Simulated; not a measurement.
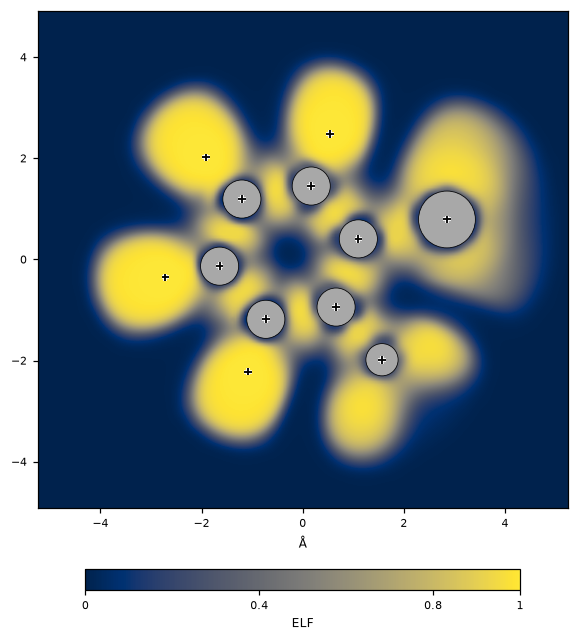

The electron localisation function on a plane through atoms (crosses mark nuclei in the plane; grey discs cover the cores).

Theory: isolated molecule in a Gaussian basis; Kohn-Sham density functional theory, functional PBE0.

Candidates:
A. CH₉O₂PSi₃
B. C₃H₅FOS₂
C. C₆H₇NS

Q: Which candidate gave the map?

A: Candidate C: C₆H₇NS on the plane of atoms C2, C1 and N7, which holds C, N, S and H. C–N (1.38 Å): the ELF peaks at about 0.90 between the atoms, as expected for a covalent bond. C–C (1.39 Å): the ELF peaks at about 0.95 between the atoms (a covalent bond).

Run times: 3 timed runs behind this (inputs of 12 to 16 atoms) took 5.4 to 11 s of wall time each, on 4 threads of Arm Neoverse V1. The hosts were shared, so the times are rough. The program was a development build.
